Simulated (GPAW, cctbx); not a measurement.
# TiPt₃: does the functional change the density? PBE, LDA and r²SCAN

TiPt₃ in the cubic space group Pm3̄m; a = 3.946 Å. The same cell was run with PBE, LDA and r²SCAN in GPAW, and the bars show how far three structure factors of the conventional cell lie from those by PBE. The geometry is the one relaxed with PBE. Core electrons are frozen as in free atoms, for r²SCAN as in those by PBE.

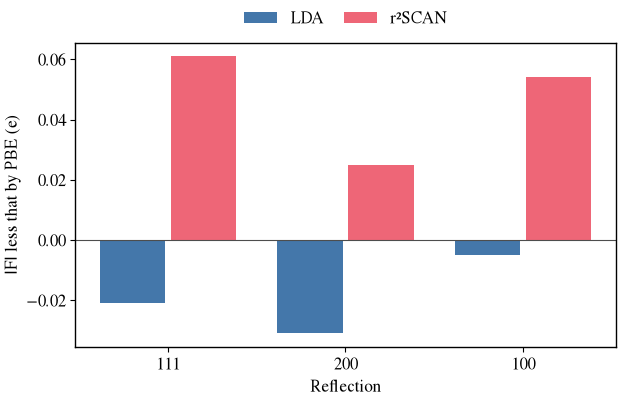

| functional | F(111) (e) | F(200) (e) | F(100) (e) |
| --- | --- | --- | --- |
| PBE | 208.792 | 199.854 | 53.554 |
| LDA | 208.771 | 199.823 | 53.549 |
| r²SCAN | 208.853 | 199.879 | 53.608 |

The largest difference is 0.061 e, by r²SCAN on 111. For comparison, bonding itself changes |F| of 111 by −0.655 e with PBE, so the choice of functional is a small correction to it. Whether TiPt₃ takes this structure at room conditions isn't tested here.

Unless a measurement is named, the values are calculated.

Run times and hardware (TiPt3), on shared hosts:

| program | run | level | atoms | k-mesh | cutoff | hardware | runs | wall time |
| --- | --- | --- | --- | --- | --- | --- | --- | --- |
| GPAW | SCF and density | PBE | 4 | 6×6×6 | 450 eV | 4 MPI ranks of Arm Neoverse N1 | 1 | 18 s |
| cctbx | structure factors | – | – | – | – | 1 thread of Arm Neoverse N1 | 3 | 0.4 to 0.53 s each |
| GPAW | SCF and density | LDA | 4 | 6×6×6 | 450 eV | 4 MPI ranks of Arm Neoverse N1 | 1 | 17 s |
| GPAW | SCF and density | r2SCAN | 4 | 6×6×6 | 450 eV | 4 MPI ranks of Arm Neoverse N1 | 1 | 31 s |

Each time is that of one step. Some steps read the files of earlier runs, which need not all be listed here.
